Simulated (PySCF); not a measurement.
# Geometry relaxation, with input and output: GeSiH$_{2}$F$_{4}$

System: GeSiH$_{2}$F$_{4}$.
Method: PBE0-D3(BJ)/def2-SVP geometry optimisation, gas phase (PySCF 2.14.0).

It belongs to a series of runs on one base structure; here: C replaced by Ge.

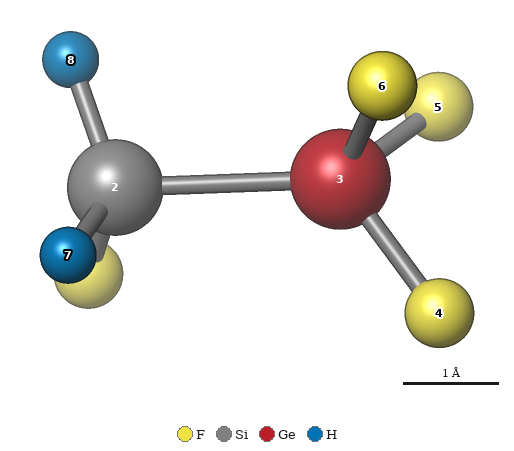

**Figure 1.** The starting structure (ball-and-stick view, seen at a tilt; atoms are numbered from 1 in the order of the input). Sticks mark near contacts.

## Input file
```
{"job": {"xc": "PBE0", "basis": "def2-SVP", "d3": "d3bj", "grid": 1, "shake": 0.01, "kind": "geom"}, "charge": 0, "multiplicity": 1}
F     -1.835350    -1.443640     0.078390
Si    -1.334250     0.070860    -0.104700
Ge     1.030350    -0.066170     0.067760
F      1.908830    -0.541910     1.547590
F      2.049890    -0.932550    -1.091570
F      1.707210     1.561540    -0.116300
H     -1.821900     0.838380     1.023950
H     -1.649640     0.494350    -1.457590
```

The first line tells a small driver script what to run in PySCF; the rest is the geometry in Å.

Run as:
```bash
OMP_NUM_THREADS=1 python <driver script> task.json out
```

## Log
```
step   0  E = -2765.79780102  max force = 0.069777
step   1  E = -2765.80895403  max force = 0.010747
step   2  E = -2765.81002718  max force = 0.004588
step   3  E = -2765.81019752  max force = 0.001735
step   4  E = -2765.81025151  max force = 0.000433
step   5  E = -2765.81026676  max force = 0.001001
step   6  E = -2765.81028437  max force = 0.001076
step   7  E = -2765.81028736  max force = 0.000469
step   8  E = -2765.81028759  max force = 0.000113
optimisation converged
```

## Trajectory as extended XYZ (Å, eV, eV/Å), 9 frames, from step=0 to step=8
```
8
Properties=species:S:1:pos:R:3:forces:R:3 step=0 energy=-75261.19162
F    -1.8354   -1.4436    0.0784   -0.2297  -0.5284   0.0578
Si   -1.3342    0.0709   -0.1047    0.3721  -0.6972   0.0935
Ge    1.0304   -0.0662    0.0678    3.5881   0.4249   0.4420
F     1.9088   -0.5419    1.5476   -1.3366   0.2509  -1.0923
F     2.0499   -0.9325   -1.0916   -1.2446   0.4217   0.5818
F     1.7072    1.5615   -0.1163   -0.8377  -0.8726   0.0279
H    -1.8219    0.8384    1.0239   -0.1870   0.5823   0.3650
H    -1.6496    0.4944   -1.4576   -0.1246   0.4185  -0.4757
8
Properties=species:S:1:pos:R:3:forces:R:3 step=1 energy=-75261.49511
F    -1.7830   -1.4701    0.0849   -0.0703  -0.0748   0.0127
Si   -1.2592    0.0520   -0.1004    0.1718  -0.5088   0.0562
Ge    1.1101   -0.0404    0.0624   -0.5526   0.3673  -0.1570
F     1.7065   -0.5484    1.5742    0.2644  -0.2822   0.5326
F     1.9473   -0.9382   -1.1221    0.2294  -0.3501  -0.3072
F     1.6948    1.5623   -0.1225    0.1697   0.3712  -0.0580
H    -1.7586    0.8551    1.0289   -0.0982   0.2566   0.0408
H    -1.6036    0.5084   -1.4578   -0.1143   0.2209  -0.1200
8
Properties=species:S:1:pos:R:3:forces:R:3 step=2 energy=-75261.52431
F    -1.7959   -1.4824    0.0942    0.0219   0.0653  -0.0003
Si   -1.2640    0.0385   -0.0954    0.0071  -0.2359   0.0203
Ge    1.1157   -0.0282    0.0601    0.1307   0.1256   0.0707
F     1.7304   -0.5669    1.5818   -0.0410   0.0253  -0.1672
F     1.9457   -0.9596   -1.1298   -0.0692   0.0238   0.0792
F     1.7188    1.5826   -0.1344   -0.0230  -0.1395   0.0126
H    -1.7695    0.8742    1.0215   -0.0072   0.0686  -0.0534
H    -1.6269    0.5224   -1.4506   -0.0194   0.0669   0.0382
8
Properties=species:S:1:pos:R:3:forces:R:3 step=3 energy=-75261.52894
F    -1.7970   -1.4847    0.1047    0.0210   0.0541   0.0023
Si   -1.2640    0.0339   -0.0896    0.0021  -0.0892   0.0054
Ge    1.1171   -0.0234    0.0580    0.0372   0.0386   0.0245
F     1.7380   -0.5736    1.5689   -0.0100   0.0153  -0.0515
F     1.9313   -0.9680   -1.1298   -0.0388   0.0105   0.0163
F     1.7317    1.5789   -0.1409   -0.0014  -0.0611   0.0049
H    -1.7686    0.8873    1.0156   -0.0024   0.0172  -0.0315
H    -1.6342    0.5302   -1.4394   -0.0078   0.0147   0.0295
8
Properties=species:S:1:pos:R:3:forces:R:3 step=4 energy=-75261.53041
F    -1.7968   -1.4800    0.1205    0.0060   0.0042   0.0078
Si   -1.2629    0.0353   -0.0817   -0.0042   0.0223  -0.0039
Ge    1.1177   -0.0226    0.0544   -0.0110  -0.0222   0.0083
F     1.7475   -0.5813    1.5563    0.0046   0.0072   0.0088
F     1.9090   -0.9794   -1.1375   -0.0122  -0.0037  -0.0204
F     1.7482    1.5698   -0.1506    0.0160   0.0049  -0.0024
H    -1.7663    0.9024    1.0126    0.0002  -0.0017   0.0038
H    -1.6420    0.5362   -1.4265    0.0005  -0.0109  -0.0019
8
Properties=species:S:1:pos:R:3:forces:R:3 step=5 energy=-75261.53083
F    -1.7974   -1.4731    0.1333   -0.0029  -0.0151   0.0087
Si   -1.2627    0.0403   -0.0758   -0.0060   0.0515  -0.0062
Ge    1.1178   -0.0250    0.0513   -0.0163  -0.0229   0.0000
F     1.7534   -0.5866    1.5491    0.0075   0.0008   0.0196
F     1.8918   -0.9886   -1.1463   -0.0030  -0.0075  -0.0212
F     1.7607    1.5614   -0.1583    0.0149   0.0142  -0.0035
H    -1.7633    0.9138    1.0146    0.0026  -0.0054   0.0108
H    -1.6461    0.5384   -1.4204    0.0032  -0.0156  -0.0082
8
Properties=species:S:1:pos:R:3:forces:R:3 step=6 energy=-75261.53131
F    -1.8011   -1.4540    0.1630   -0.0126  -0.0262   0.0066
Si   -1.2629    0.0555   -0.0632   -0.0034   0.0553  -0.0046
Ge    1.1178   -0.0328    0.0437   -0.0118  -0.0074  -0.0097
F     1.7648   -0.6002    1.5343    0.0051  -0.0092   0.0172
F     1.8538   -1.0108   -1.1665    0.0078  -0.0092  -0.0096
F     1.7891    1.5404   -0.1761    0.0046   0.0144  -0.0026
H    -1.7540    0.9405    1.0220    0.0059  -0.0047   0.0119
H    -1.6533    0.5420   -1.4099    0.0046  -0.0132  -0.0092
8
Properties=species:S:1:pos:R:3:forces:R:3 step=7 energy=-75261.53139
F    -1.8056   -1.4429    0.1767   -0.0093  -0.0113   0.0030
Si   -1.2632    0.0644   -0.0581    0.0000   0.0241  -0.0001
Ge    1.1176   -0.0379    0.0398   -0.0027   0.0002  -0.0091
F     1.7679   -0.6088    1.5281    0.0004  -0.0089   0.0053
F     1.8385   -1.0217   -1.1753    0.0068  -0.0043   0.0008
F     1.8013    1.5299   -0.1835   -0.0019   0.0055  -0.0009
H    -1.7469    0.9542    1.0268    0.0048  -0.0003   0.0050
H    -1.6554    0.5434   -1.4070    0.0019  -0.0051  -0.0041
8
Properties=species:S:1:pos:R:3:forces:R:3 step=8 energy=-75261.53139
F    -1.8117   -1.4333    0.1859   -0.0030   0.0045  -0.0001
Si   -1.2634    0.0714   -0.0552    0.0017  -0.0048   0.0029
Ge    1.1175   -0.0426    0.0367    0.0026   0.0016  -0.0055
F     1.7680   -0.6174    1.5238   -0.0027  -0.0056  -0.0032
F     1.8305   -1.0298   -1.1806    0.0043   0.0005   0.0058
F     1.8086    1.5221   -0.1874   -0.0047  -0.0016   0.0004
H    -1.7392    0.9651    1.0299    0.0026   0.0035  -0.0012
H    -1.6561    0.5452   -1.4057   -0.0006   0.0019   0.0008
```

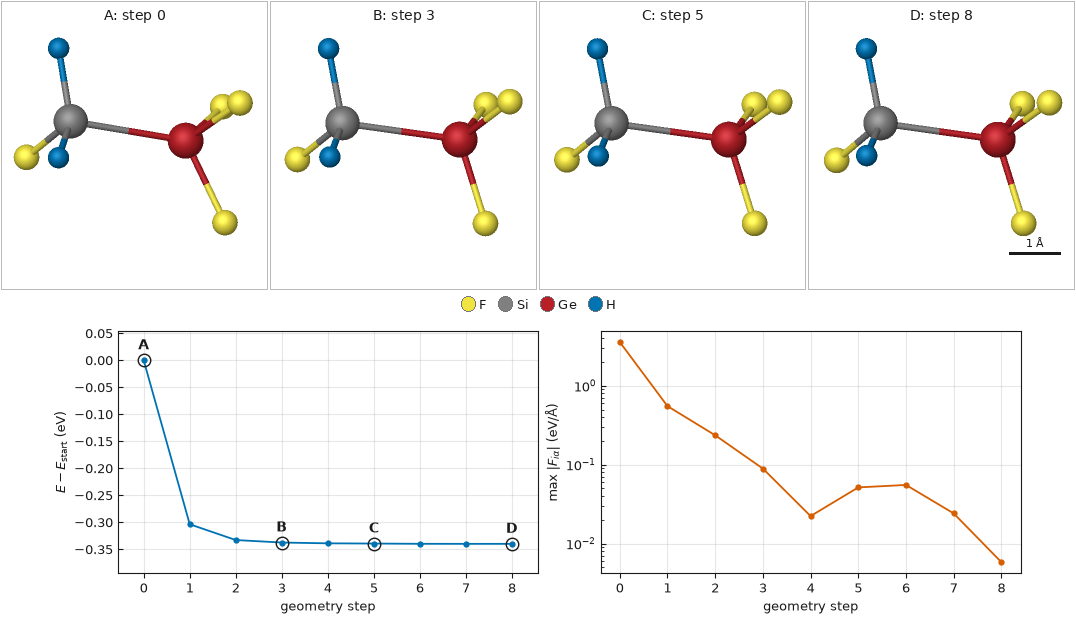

**Figure 2.** Frames of the relaxation (ball-and-stick view, seen at a tilt) above the curves, on which the letters mark them (steps are counted from 0).

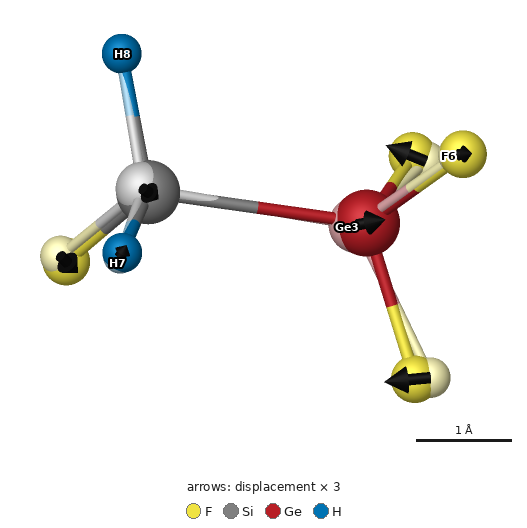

**Figure 3.** Start (faint) and end (solid) with the displacements as black arrows, magnified 3 times (ball-and-stick view, seen at a tilt). The two geometries are laid on each other by the best rigid fit. The atom that moves furthest after the best rigid fit is F4 (0.17 Å). By element the largest moves are F 0.17 Å, Ge 0.11 Å, Si 0.09 Å, H 0.05 Å. Among the contacts that change: Ge3–F4 1.785 → 1.722 Å, Ge3–F5 1.770 → 1.722 Å, Ge3–F6 1.772 → 1.725 Å, Si2–H7 1.449 → 1.484 Å. Among the angles that change: Si2–Ge3–F5 123.6° → 114.4°, Si2–Ge3–F4 124.4° → 115.2°, F4–Ge3–F5 97.4° → 105.2°. The energy falls by 0.340 eV in 8 geometry steps. The largest force component goes from 3.6 to 0.0058 eV/Å. (Atoms are counted from 1 in the order of the input.)

## Summary

| quantity | value |
| --- | --- |
| outcome | converged |
| total energy | −2765.810288 hartree |
| dipole moment | 3.54 D |
| point group | Cs |
| hardware | 1 CPU thread, shared host |
| wall time | 50 s |
| peak memory | 0.49 GiB |

Hardware used: one thread of Arm Neoverse V1. The machine was shared with other jobs.
